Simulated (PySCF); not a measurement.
**One shape, several levels: C2H3N (SMILES CC#N)**

Wanted: a comparison of 6 runs (HF/3-21G, B3LYP/def2-TZVP, M06-2X/def2-TZVP, r2SCAN/def2-TZVP, wB97M-V/def2-TZVP, SCS-MP2/def2-TZVP) of C2H3N. Input form: a Python script.

Program for the calculation: PySCF 2.14.0.

2 further runs of the same task are left out: 2 set aside as unsound or not needed.

## Step 1: The molecule

The species is C2H3N (6 atoms), meant as a singlet with charge 0. As SMILES, `CC#N`. Geometry: relaxed at PBE0-D4/def2-TZVP.

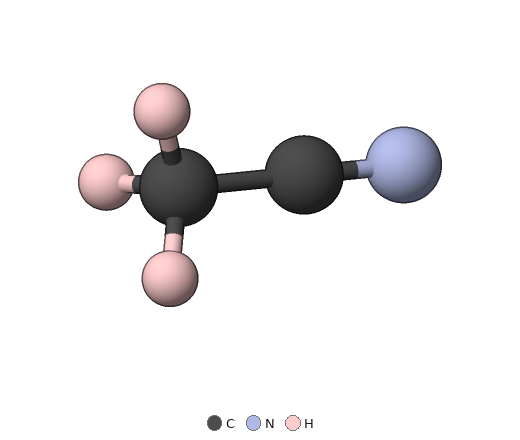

The structure, seen from a chosen angle (carbon dark grey, nitrogen light blue, hydrogen pink).

## Step 2: A single-point energy at HF/3-21G (run 1)

Input file geometry.xyz:

```xyz
6
C2H3N
C     -0.280940     0.335300    -0.214270
C      0.554920    -0.662210     0.423280
N      1.217610    -1.453160     0.928690
H      0.116120     0.582760    -1.199830
H     -1.297020    -0.044950    -0.329220
H     -0.310690     1.242250     0.391350
```

Input file run.py:

```python
from pyscf import gto, scf

mol = gto.Mole()
mol.atom = 'geometry.xyz'
mol.verbose = 3
mol.basis = '3-21g'
mol.max_memory = 1860
mol.spin = 0
mol.build()

myscf = scf.RHF(mol)
myscf.conv_tol = 1e-10
myscf.kernel()
if not myscf.converged:
    myscf = myscf.newton().run(myscf.mo_coeff, myscf.mo_occ)

e_tot = myscf.e_tot
print(f'total energy: {e_tot:.8f} hartree')
```

On the command line:

```console
$ OMP_NUM_THREADS=1 python run.py
```

The log of the run:

```text
converged SCF energy = -131.191353000044
total energy: -131.19135300 hartree
```

It took 0.52 s on 1 thread of Arm Neoverse V2, shared host; peak memory 0.1 GiB.

## Step 3: A single-point energy at B3LYP/def2-TZVP (run 2)

Input file run.py:

```python
# CC#N
from pyscf import gto, dft

molecule = gto.M(
    atom='''
C   -0.280940   0.335300  -0.214270
C    0.554920  -0.662210   0.423280
N    1.217610  -1.453160   0.928690
H    0.116120   0.582760  -1.199830
H   -1.297020  -0.044950  -0.329220
H   -0.310690   1.242250   0.391350
''',
    verbose=4,
    spin=0,
    max_memory=1860,
    basis='def2-tzvp',
)

calc0 = dft.RKS(molecule, xc='b3lyp')
calc0.grids.level = 5
calc0.conv_tol = 1e-10
calc0.kernel()
if not calc0.converged:
    calc0 = calc0.newton().run(calc0.mo_coeff, calc0.mo_occ)

e_final = calc0.e_tot
print('E = %.10f Eh' % e_final)
```

On the command line:

```console
$ OMP_NUM_THREADS=1 python run.py
```

The log of the run:

```text
PySCF version 2.14.0

[... 74 lines left out ...]
converged SCF energy = -132.81013126706
E = -132.8101312671 Eh
```

It took 15 s on 1 thread of Arm Neoverse V2, shared host; peak memory 0.57 GiB.

## Step 4: The energy at M06-2X/def2-TZVP (run 3)

Input file run.py:

```python
from pyscf import gto, dft

mol = gto.M(
    atom=[
    ('C', (-0.280940, 0.335300, -0.214270)),
    ('C', (0.554920, -0.662210, 0.423280)),
    ('N', (1.217610, -1.453160, 0.928690)),
    ('H', (0.116120, 0.582760, -1.199830)),
    ('H', (-1.297020, -0.044950, -0.329220)),
    ('H', (-0.310690, 1.242250, 0.391350)),
],
    spin=0,
    verbose=3,
    basis='def2-tzvp',
    max_memory=1860,
    charge=0,
)

calc0 = dft.RKS(mol)
calc0.xc = 'm06-2x'
calc0.conv_tol = 1e-10
calc0.grids.level = 5
calc0.kernel()
if not calc0.converged:
    calc0 = calc0.newton().run(calc0.mo_coeff, calc0.mo_occ)

etot = calc0.e_tot
print('Final energy', etot)
```

On the command line:

```console
$ OMP_NUM_THREADS=1 python run.py
```

The log of the run:

```text
converged SCF energy = -132.746828005509
Final energy -132.74682800550906
```

Run time: 34 s. Hardware: 1 thread of Arm Neoverse V2, shared host; peak memory 0.62 GiB.

Runs 4 to 5 aren't shown in full; the table further down has their settings and results.

## Step 5: A single-point energy at SCS-MP2/def2-TZVP (run 6)

Input file calc.py:

```python
from pyscf import gto, scf, mp

mol = gto.M(
    atom=[
    ('C', (-0.280940, 0.335300, -0.214270)),
    ('C', (0.554920, -0.662210, 0.423280)),
    ('N', (1.217610, -1.453160, 0.928690)),
    ('H', (0.116120, 0.582760, -1.199830)),
    ('H', (-1.297020, -0.044950, -0.329220)),
    ('H', (-0.310690, 1.242250, 0.391350)),
],
    max_memory=1860,
    basis='def2-tzvp',
    charge=0,
    verbose=4,
)

calc0 = scf.RHF(mol)
calc0.conv_tol = 1e-10
calc0.kernel()
if not calc0.converged:
    calc0 = calc0.newton().run(calc0.mo_coeff, calc0.mo_occ)

pt = mp.MP2(calc0, frozen=3).run()
e_final = calc0.e_tot + 1.2 * pt.e_corr_os + pt.e_corr_ss / 3
print(f'total energy: {e_final:.8f} hartree')
```

On the command line:

```console
$ OMP_NUM_THREADS=1 python calc.py
```

The log of the run:

```text
PySCF version 2.14.0

[... 60 lines left out ...]
converged SCF energy = -131.977510969304
[... 1 line left out ...]
******** <class 'pyscf.mp.mp2.RMP2'> ********
nocc = 8, nmo = 108
frozen orbitals 3
E(RMP2) = -132.482516085333  E_corr = -0.505005116028859
E(SCS-RMP2) = -132.477777797084  E_corr = -0.50026682778043
E_corr(same-spin) = -0.12200689783177
E_corr(oppo-spin) = -0.382998218197089
total energy: -132.47777780 hartree
```

Run time: 2.7 s. Hardware: 1 thread of Arm Neoverse V2, shared host; peak memory 0.3 GiB.

## Step 6: The series

```csv
run,level,integration grid,nlc grid,energy (Eh),dipole moment (D) of the reference,HOMO energy (eV),LUMO energy (eV),wall time
1,HF/3-21G,–,–,-131.191353,3.89,-12.52,5.85,0.52 s
2,B3LYP/def2-TZVP,5,–,-132.810131,4.00,-9.23,0.47,15 s
3,M06-2X/def2-TZVP,5,–,-132.746828,4.00,-10.86,1.45,34 s
4,r2SCAN/def2-TZVP,5,–,-132.723123,4.05,-8.37,0.14,33 s
5,wB97M-V/def2-TZVP,5,1,-132.751176,3.99,-11.82,2.22,61 s
6,SCS-MP2/def2-TZVP,–,–,-132.477778,4.21,-12.61,3.24,2.7 s
```

## Step 7: Summary of results

```
                                          quantity          value
                               run 6: total energy  -132.47778 Eh
       run 6: dipole moment (Hartree–Fock density)         4.21 D
        run 6: HOMO energy (Hartree–Fock orbitals)      -12.61 eV
        run 6: LUMO energy (Hartree–Fock orbitals)        3.24 eV
      run 6: HOMO–LUMO gap (Hartree–Fock orbitals)       15.85 eV
run 6: correlation energy (3 core orbitals frozen)     -500.3 mEh
```

In words: Over runs 1, 2, 3, 4, 5 the dipole moment (its size) runs from 3.89 D (HF/3-21G) to 4.05 D (r2SCAN/def2-TZVP). The two ends differ in method and basis. Over runs 1, 2, 3, 4, 5 the HOMO–LUMO gap runs from 8.50 eV (r2SCAN/def2-TZVP) to 18.37 eV (HF/3-21G). Totals of different functionals can't be ranked against each other. All runs together took 2.4 min, the longest 61 s.
